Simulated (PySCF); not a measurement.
SiPH5F (charge +1): frequency calculation (part 1 of 3)

SiPH5F, charge +1, SMILES F[SiH2][PH3+], computed with HF/def2-SVP, RHF, dispersion D4 (PySCF 2.14.0).

The geometry was optimised with HF/def2-SVP saddle symmetrised.

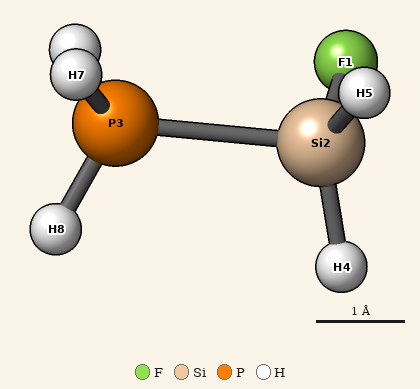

Figure 1. The structure as given in the input (ball-and-stick view, seen at a tilt; atoms are numbered from 1 in the order of the input).

### The input (calc.py)
```python
import numpy
from pyscf import gto, scf, symm
from pyscf.hessian import thermo

molecule = gto.M(
    atom=[
    ('F', (-0.265033, 1.656097, -0.230413)),
    ('Si', (-0.475627, 0.202812, -0.828459)),
    ('P', (0.565685, -1.060873, 0.862512)),
    ('H', (-1.869512, -0.222890, -0.815688)),
    ('H', (0.317328, -0.041425, -2.026743)),
    ('H', (1.053739, -0.225024, 1.868661)),
    ('H', (1.654483, -1.807713, 0.409504)),
    ('H', (-0.290897, -1.969141, 1.486841)),
],
    charge=1,
    max_memory=1860,
    verbose=4,
    basis='def2-svp',
)

mf = scf.RHF(molecule)
mf = mf.density_fit(auxbasis='cc-pvdz-jkfit')
mf.disp = 'd4'
mf.kernel()

etot = mf.e_tot
print(f'total energy: {etot:.8f} hartree')
hess = mf.Hessian().kernel()
modes = thermo.harmonic_analysis(molecule, hess)
print('frequencies (1/cm)', numpy.round(modes['freq_wavenumber'], 1))
symm.geom.TOLERANCE = 1e-3  # for the symmetry number
th = thermo.thermo(mf, modes['freq_au'], 500, 101325)
thermo.dump_thermo(molecule, th)
```

Machine: 1 thread of Arm Neoverse V2, 24 GiB of memory available, shared host.

Command:
```bash
OMP_NUM_THREADS=1 python calc.py
```

### Log
```
PySCF version 2.14.0

[INPUT] num. atoms = 8
[INPUT] num. electrons = 42
[INPUT] charge = 1
[INPUT] spin (= nelec alpha-beta = 2S) = 0
[INPUT] symmetry False subgroup None
[INPUT] Mole.unit = angstrom
[INPUT] Symbol           X                Y                Z      unit          X                Y                Z       unit  Magmom
[INPUT]  1 F     -0.265033000000   1.656097000000  -0.230413000000 AA   -0.500839783972   3.129569765714  -0.435417465539 Bohr   0.0
[INPUT]  2 Si    -0.475627000000   0.202812000000  -0.828459000000 AA   -0.898804767449   0.383259134775  -1.565560615431 Bohr   0.0
[INPUT]  3 P      0.565685000000  -1.060873000000   0.862512000000 AA    1.068989722775  -2.004759422946   1.629911459151 Bohr   0.0
[INPUT]  4 H     -1.869512000000  -0.222890000000  -0.815688000000 AA   -3.532865666588  -0.421201055904  -1.541426923094 Bohr   0.0
[INPUT]  5 H      0.317328000000  -0.041425000000  -2.026743000000 AA    0.599663011656  -0.078281904710  -3.829989194879 Bohr   0.0
[INPUT]  6 H      1.053739000000  -0.225024000000   1.868661000000 AA    1.991278116773  -0.425233731454   3.531257509656 Bohr   0.0
[INPUT]  7 H      1.654483000000  -1.807713000000   0.409504000000 AA    3.126519747749  -3.416082481816   0.773850406914 Bohr   0.0
[INPUT]  8 H     -0.290897000000  -1.969141000000   1.486841000000 AA   -0.549715660458  -3.721137190652   2.809722280774 Bohr   0.0

nuclear repulsion = 161.573628430411
number of shells = 37
number of NR pGTOs = 131
number of NR cGTOs = 75
basis = def2-svp
ecp = {}

******** <class 'pyscf.df.df_jk.DFRHF'> ********
method = DFRHF
initial guess = minao
damping factor = 0
level_shift factor = 0
DIIS = <class 'pyscf.scf.diis.CDIIS'>
diis_start_cycle = 1
diis_space = 8
diis_damp = 0
SCF conv_tol = 1e-09
SCF conv_tol_grad = None
SCF max_cycles = 50
direct_scf = False
Set gradient conv threshold to 3.16228e-05
Initial guess from minao.
******** <class 'pyscf.df.df.DF'> ********
auxbasis = cc-pvdz-jkfit
Calc dispersion correction with DFTD4.
Parameters: xc=hf, atm=True
init E= -731.639830767042
  HOMO = -0.357600263204622  LUMO = 0.0402463374615887  gap/eV = 10.82596
cycle= 1 E= -731.453477830214  delta_E= 0.186  |g|= 0.568  |ddm|= 2.36
  HOMO = -0.709756101458872  LUMO = -0.143562299551985  gap/eV = 15.40692
cycle= 2 E= -731.53401636502  delta_E= -0.0805  |g|= 0.299  |ddm|= 0.744
  HOMO = -0.690687571335031  LUMO = -0.105382826519838  gap/eV = 15.92695
cycle= 3 E= -731.54981490441  delta_E= -0.0158  |g|= 0.0571  |ddm|= 0.244
  HOMO = -0.678173224148078  LUMO = -0.0915339468746503  gap/eV = 15.96327
cycle= 4 E= -731.550855175736  delta_E= -0.00104  |g|= 0.0116  |ddm|= 0.065
  HOMO = -0.682288517768253  LUMO = -0.0931349457065695  gap/eV = 16.03169
cycle= 5 E= -731.55092409345  delta_E= -6.89e-05  |g|= 0.00212  |ddm|= 0.0166
  HOMO = -0.68249608465563  LUMO = -0.0932385343645556  gap/eV = 16.03451
cycle= 6 E= -731.550927352181  delta_E= -3.26e-06  |g|= 0.000418  |ddm|= 0.00482
  HOMO = -0.682605730055248  LUMO = -0.0932852241600557  gap/eV = 16.03623
cycle= 7 E= -731.550927483922  delta_E= -1.32e-07  |g|= 7.23e-05  |ddm|= 0.00139
  HOMO = -0.682596280748726  LUMO = -0.0932773407672598  gap/eV = 16.03619
cycle= 8 E= -731.55092748772  delta_E= -3.8e-09  |g|= 1.47e-05  |ddm|= 0.000208
  HOMO = -0.682596643266841  LUMO = -0.0932779966686539  gap/eV = 16.03618
cycle= 9 E= -731.55092748786  delta_E= -1.4e-10  |g|= 3.1e-06  |ddm|= 3.61e-05
  HOMO = -0.682596469251366  LUMO = -0.0932779412932669  gap/eV = 16.03617
Extra cycle  E= -731.550927487864  delta_E= -3.64e-12  |g|= 1.27e-06  |ddm|= 5.3e-06
converged SCF energy = -731.550927487864
total energy: -731.55092749 hartree
Calc dispersion correction with DFTD4.
Parameters: xc=hf, atm=True

WARN: DFTD4 does not support analytical Hessian, using finite difference.

WARN: Mole.unit (angstrom) is changed to Bohr

New geometry
   1 F     -0.265027708228   1.656097000000  -0.230413000000 AA   -0.500829783972   3.129569765714  -0.435417465539 Bohr
   2 Si    -0.475627000000   0.202812000000  -0.828459000000 AA   -0.898804767449   0.383259134775  -1.565560615431 Bohr
   3 P      0.565685000000  -1.060873000000   0.862512000000 AA    1.068989722775  -2.004759422946   1.629911459151 Bohr
   4 H     -1.869512000000  -0.222890000000  -0.815688000000 AA   -3.532865666588  -0.421201055904  -1.541426923094 Bohr
   5 H      0.317328000000  -0.041425000000  -2.026743000000 AA    0.599663011656  -0.078281904710  -3.829989194879 Bohr
   6 H      1.053739000000  -0.225024000000   1.868661000000 AA    1.991278116773  -0.425233731454   3.531257509656 Bohr
   7 H      1.654483000000  -1.807713000000   0.409504000000 AA    3.126519747749  -3.416082481816   0.773850406914 Bohr
   8 H     -0.290897000000  -1.969141000000   1.486841000000 AA   -0.549715660458  -3.721137190652   2.809722280774 Bohr
New geometry
   1 F     -0.265038291772   1.656097000000  -0.230413000000 AA   -0.500849783972   3.129569765714  -0.435417465539 Bohr
   2 Si    -0.475627000000   0.202812000000  -0.828459000000 AA   -0.898804767449   0.383259134775  -1.565560615431 Bohr
   3 P      0.565685000000  -1.060873000000   0.862512000000 AA    1.068989722775  -2.004759422946   1.629911459151 Bohr
   4 H     -1.869512000000  -0.222890000000  -0.815688000000 AA   -3.532865666588  -0.421201055904  -1.541426923094 Bohr
   5 H      0.317328000000  -0.041425000000  -2.026743000000 AA    0.599663011656  -0.078281904710  -3.829989194879 Bohr
   6 H      1.053739000000  -0.225024000000   1.868661000000 AA    1.991278116773  -0.425233731454   3.531257509656 Bohr
   7 H      1.654483000000  -1.807713000000   0.409504000000 AA    3.126519747749  -3.416082481816   0.773850406914 Bohr
   8 H     -0.290897000000  -1.969141000000   1.486841000000 AA   -0.549715660458  -3.721137190652   2.809722280774 Bohr
New geometry
   1 F     -0.265033000000   1.656102291772  -0.230413000000 AA   -0.500839783972   3.129579765714  -0.435417465539 Bohr
   2 Si    -0.475627000000   0.202812000000  -0.828459000000 AA   -0.898804767449   0.383259134775  -1.565560615431 Bohr
   3 P      0.565685000000  -1.060873000000   0.862512000000 AA    1.068989722775  -2.004759422946   1.629911459151 Bohr
   4 H     -1.869512000000  -0.222890000000  -0.815688000000 AA   -3.532865666588  -0.421201055904  -1.541426923094 Bohr
   5 H      0.317328000000  -0.041425000000  -2.026743000000 AA    0.599663011656  -0.078281904710  -3.829989194879 Bohr
   6 H      1.053739000000  -0.225024000000   1.868661000000 AA    1.991278116773  -0.425233731454   3.531257509656 Bohr
   7 H      1.654483000000  -1.807713000000   0.409504000000 AA    3.126519747749  -3.416082481816   0.773850406914 Bohr
   8 H     -0.290897000000  -1.969141000000   1.486841000000 AA   -0.549715660458  -3.721137190652   2.809722280774 Bohr
New geometry
   1 F     -0.265033000000   1.656091708228  -0.230413000000 AA   -0.500839783972   3.129559765714  -0.435417465539 Bohr
   2 Si    -0.475627000000   0.202812000000  -0.828459000000 AA   -0.898804767449   0.383259134775  -1.565560615431 Bohr
   3 P      0.565685000000  -1.060873000000   0.862512000000 AA    1.068989722775  -2.004759422946   1.629911459151 Bohr
   4 H     -1.869512000000  -0.222890000000  -0.815688000000 AA   -3.532865666588  -0.421201055904  -1.541426923094 Bohr
   5 H      0.317328000000  -0.041425000000  -2.026743000000 AA    0.599663011656  -0.078281904710  -3.829989194879 Bohr
   6 H      1.053739000000  -0.225024000000   1.868661000000 AA    1.991278116773  -0.425233731454   3.531257509656 Bohr
   7 H      1.654483000000  -1.807713000000   0.409504000000 AA    3.126519747749  -3.416082481816   0.773850406914 Bohr
   8 H     -0.290897000000  -1.969141000000   1.486841000000 AA   -0.549715660458  -3.721137190652   2.809722280774 Bohr
New geometry
   1 F     -0.265033000000   1.656097000000  -0.230407708228 AA   -0.500839783972   3.129569765714  -0.435407465539 Bohr
   2 Si    -0.475627000000   0.202812000000  -0.828459000000 AA   -0.898804767449   0.383259134775  -1.565560615431 Bohr
   3 P      0.565685000000  -1.060873000000   0.862512000000 AA    1.068989722775  -2.004759422946   1.629911459151 Bohr
   4 H     -1.869512000000  -0.222890000000  -0.815688000000 AA   -3.532865666588  -0.421201055904  -1.541426923094 Bohr
   5 H      0.317328000000  -0.041425000000  -2.026743000000 AA    0.599663011656  -0.078281904710  -3.829989194879 Bohr
   6 H      1.053739000000  -0.225024000000   1.868661000000 AA    1.991278116773  -0.425233731454   3.531257509656 Bohr
   7 H      1.654483000000  -1.807713000000   0.409504000000 AA    3.126519747749  -3.416082481816   0.773850406914 Bohr
   8 H     -0.290897000000  -1.969141000000   1.486841000000 AA   -0.549715660458  -3.721137190652   2.809722280774 Bohr
New geometry
   1 F     -0.265033000000   1.656097000000  -0.230418291772 AA   -0.500839783972   3.129569765714  -0.435427465539 Bohr
   2 Si    -0.475627000000   0.202812000000  -0.828459000000 AA   -0.898804767449   0.383259134775  -1.565560615431 Bohr
   3 P      0.565685000000  -1.060873000000   0.862512000000 AA    1.068989722775  -2.004759422946   1.629911459151 Bohr
   4 H     -1.869512000000  -0.222890000000  -0.815688000000 AA   -3.532865666588  -0.421201055904  -1.541426923094 Bohr
   5 H      0.317328000000  -0.041425000000  -2.026743000000 AA    0.599663011656  -0.078281904710  -3.829989194879 Bohr
   6 H      1.053739000000  -0.225024000000   1.868661000000 AA    1.991278116773  -0.425233731454   3.531257509656 Bohr
   7 H      1.654483000000  -1.807713000000   0.409504000000 AA    3.126519747749  -3.416082481816   0.773850406914 Bohr
   8 H     -0.290897000000  -1.969141000000   1.486841000000 AA   -0.549715660458  -3.721137190652   2.809722280774 Bohr
New geometry
   1 F     -0.265033000000   1.656097000000  -0.230413000000 AA   -0.500839783972   3.129569765714  -0.435417465539 Bohr
   2 Si    -0.475621708228   0.202812000000  -0.828459000000 AA   -0.898794767449   0.383259134775  -1.565560615431 Bohr
   3 P      0.565685000000  -1.060873000000   0.862512000000 AA    1.068989722775  -2.004759422946   1.629911459151 Bohr
   4 H     -1.869512000000  -0.222890000000  -0.815688000000 AA   -3.532865666588  -0.421201055904  -1.541426923094 Bohr
   5 H      0.317328000000  -0.041425000000  -2.026743000000 AA    0.599663011656  -0.078281904710  -3.829989194879 Bohr
   6 H      1.053739000000  -0.225024000000   1.868661000000 AA    1.991278116773  -0.425233731454   3.531257509656 Bohr
   7 H      1.654483000000  -1.807713000000   0.409504000000 AA    3.126519747749  -3.416082481816   0.773850406914 Bohr
   8 H     -0.290897000000  -1.969141000000   1.486841000000 AA   -0.549715660458  -3.721137190652   2.809722280774 Bohr
New geometry
   1 F     -0.265033000000   1.656097000000  -0.230413000000 AA   -0.500839783972   3.129569765714  -0.435417465539 Bohr
   2 Si    -0.475632291772   0.202812000000  -0.828459000000 AA   -0.898814767449   0.383259134775  -1.565560615431 Bohr
   3 P      0.565685000000  -1.060873000000   0.862512000000 AA    1.068989722775  -2.004759422946   1.629911459151 Bohr
   4 H     -1.869512000000  -0.222890000000  -0.815688000000 AA   -3.532865666588  -0.421201055904  -1.541426923094 Bohr
   5 H      0.317328000000  -0.041425000000  -2.026743000000 AA    0.599663011656  -0.078281904710  -3.829989194879 Bohr
   6 H      1.053739000000  -0.225024000000   1.868661000000 AA    1.991278116773  -0.425233731454   3.531257509656 Bohr
   7 H      1.654483000000  -1.807713000000   0.409504000000 AA    3.126519747749  -3.416082481816   0.773850406914 Bohr
   8 H     -0.290897000000  -1.969141000000   1.486841000000 AA   -0.549715660458  -3.721137190652   2.809722280774 Bohr
New geometry
   1 F     -0.265033000000   1.656097000000  -0.230413000000 AA   -0.500839783972   3.129569765714  -0.435417465539 Bohr
   2 Si    -0.475627000000   0.202817291772  -0.828459000000 AA   -0.898804767449   0.383269134775  -1.565560615431 Bohr
   3 P      0.565685000000  -1.060873000000   0.862512000000 AA    1.068989722775  -2.004759422946   1.629911459151 Bohr
   4 H     -1.869512000000  -0.222890000000  -0.815688000000 AA   -3.532865666588  -0.421201055904  -1.541426923094 Bohr
   5 H      0.317328000000  -0.041425000000  -2.026743000000 AA    0.599663011656  -0.078281904710  -3.829989194879 Bohr
   6 H      1.053739000000  -0.225024000000   1.868661000000 AA    1.991278116773  -0.425233731454   3.531257509656 Bohr
   7 H      1.654483000000  -1.807713000000   0.409504000000 AA    3.126519747749  -3.416082481816   0.773850406914 Bohr
   8 H     -0.290897000000  -1.969141000000   1.486841000000 AA   -0.549715660458  -3.721137190652   2.809722280774 Bohr
New geometry
   1 F     -0.265033000000   1.656097000000  -0.230413000000 AA   -0.500839783972   3.129569765714  -0.435417465539 Bohr
   2 Si    -0.475627000000   0.202806708228  -0.828459000000 AA   -0.898804767449   0.383249134775  -1.565560615431 Bohr
   3 P      0.565685000000  -1.060873000000   0.862512000000 AA    1.068989722775  -2.004759422946   1.629911459151 Bohr
   4 H     -1.869512000000  -0.222890000000  -0.815688000000 AA   -3.532865666588  -0.421201055904  -1.541426923094 Bohr
   5 H      0.317328000000  -0.041425000000  -2.026743000000 AA    0.599663011656  -0.078281904710  -3.829989194879 Bohr
   6 H      1.053739000000  -0.225024000000   1.868661000000 AA    1.991278116773  -0.425233731454   3.531257509656 Bohr
   7 H      1.654483000000  -1.807713000000   0.409504000000 AA    3.126519747749  -3.416082481816   0.773850406914 Bohr
   8 H     -0.290897000000  -1.969141000000   1.486841000000 AA   -0.549715660458  -3.721137190652   2.809722280774 Bohr
New geometry
   1 F     -0.265033000000   1.656097000000  -0.230413000000 AA   -0.500839783972   3.129569765714  -0.435417465539 Bohr
   2 Si    -0.475627000000   0.202812000000  -0.828453708228 AA   -0.898804767449   0.383259134775  -1.565550615431 Bohr
   3 P      0.565685000000  -1.060873000000   0.862512000000 AA    1.068989722775  -2.004759422946   1.629911459151 Bohr
   4 H     -1.869512000000  -0.222890000000  -0.815688000000 AA   -3.532865666588  -0.421201055904  -1.541426923094 Bohr
   5 H      0.317328000000  -0.041425000000  -2.026743000000 AA    0.599663011656  -0.078281904710  -3.829989194879 Bohr
   6 H      1.053739000000  -0.225024000000   1.868661000000 AA    1.991278116773  -0.425233731454   3.531257509656 Bohr
   7 H      1.654483000000  -1.807713000000   0.409504000000 AA    3.126519747749  -3.416082481816   0.773850406914 Bohr
   8 H     -0.290897000000  -1.969141000000   1.486841000000 AA   -0.549715660458  -3.721137190652   2.809722280774 Bohr
New geometry
   1 F     -0.265033000000   1.656097000000  -0.230413000000 AA   -0.500839783972   3.129569765714  -0.435417465539 Bohr
   2 Si    -0.475627000000   0.202812000000  -0.828464291772 AA   -0.898804767449   0.383259134775  -1.565570615431 Bohr
   3 P      0.565685000000  -1.060873000000   0.862512000000 AA    1.068989722775  -2.004759422946   1.629911459151 Bohr
   4 H     -1.869512000000  -0.222890000000  -0.815688000000 AA   -3.532865666588  -0.421201055904  -1.541426923094 Bohr
   5 H      0.317328000000  -0.041425000000  -2.026743000000 AA    0.599663011656  -0.078281904710  -3.829989194879 Bohr
   6 H      1.053739000000  -0.225024000000   1.868661000000 AA    1.991278116773  -0.425233731454   3.531257509656 Bohr
   7 H      1.654483000000  -1.807713000000   0.409504000000 AA    3.126519747749  -3.416082481816   0.773850406914 Bohr
   8 H     -0.290897000000  -1.969141000000   1.486841000000 AA   -0.549715660458  -3.721137190652   2.809722280774 Bohr
New geometry
   1 F     -0.265033000000   1.656097000000  -0.230413000000 AA   -0.500839783972   3.129569765714  -0.435417465539 Bohr
   2 Si    -0.475627000000   0.202812000000  -0.828459000000 AA   -0.898804767449   0.383259134775  -1.565560615431 Bohr
   3 P      0.565690291772  -1.060873000000   0.862512000000 AA    1.068999722775  -2.004759422946   1.629911459151 Bohr
   4 H     -1.869512000000  -0.222890000000  -0.815688000000 AA   -3.532865666588  -0.421201055904  -1.541426923094 Bohr
   5 H      0.317328000000  -0.041425000000  -2.026743000000 AA    0.599663011656  -0.078281904710  -3.829989194879 Bohr
   6 H      1.053739000000  -0.225024000000   1.868661000000 AA    1.991278116773  -0.425233731454   3.531257509656 Bohr
   7 H      1.654483000000  -1.807713000000   0.409504000000 AA    3.126519747749  -3.416082481816   0.773850406914 Bohr
   8 H     -0.290897000000  -1.969141000000   1.486841000000 AA   -0.549715660458  -3.721137190652   2.809722280774 Bohr
New geometry
   1 F     -0.265033000000   1.656097000000  -0.230413000000 AA   -0.500839783972   3.129569765714  -0.435417465539 Bohr
   2 Si    -0.475627000000   0.202812000000  -0.828459000000 AA   -0.898804767449   0.383259134775  -1.565560615431 Bohr
   3 P      0.565679708228  -1.060873000000   0.862512000000 AA    1.068979722775  -2.004759422946   1.629911459151 Bohr
   4 H     -1.869512000000  -0.222890000000  -0.815688000000 AA   -3.532865666588  -0.421201055904  -1.541426923094 Bohr
   5 H      0.317328000000  -0.041425000000  -2.026743000000 AA    0.599663011656  -0.078281904710  -3.829989194879 Bohr
   6 H      1.053739000000  -0.225024000000   1.868661000000 AA    1.991278116773  -0.425233731454   3.531257509656 Bohr
   7 H      1.654483000000  -1.807713000000   0.409504000000 AA    3.126519747749  -3.416082481816   0.773850406914 Bohr
   8 H     -0.290897000000  -1.969141000000   1.486841000000 AA   -0.549715660458  -3.721137190652   2.809722280774 Bohr
New geometry
   1 F     -0.265033000000   1.656097000000  -0.230413000000 AA   -0.500839783972   3.129569765714  -0.435417465539 Bohr
   2 Si    -0.475627000000   0.202812000000  -0.828459000000 AA   -0.898804767449   0.383259134775  -1.565560615431 Bohr
   3 P      0.565685000000  -1.060867708228   0.862512000000 AA    1.068989722775  -2.004749422946   1.629911459151 Bohr
   4 H     -1.869512000000  -0.222890000000  -0.815688000000 AA   -3.532865666588  -0.421201055904  -1.541426923094 Bohr
   5 H      0.317328000000  -0.041425000000  -2.026743000000 AA    0.599663011656  -0.078281904710  -3.829989194879 Bohr
```

Timing: the PySCF run behind this (8 atoms in its input) took 20 s (wall time) on one thread of Arm Neoverse V2. The machine was shared with other jobs.
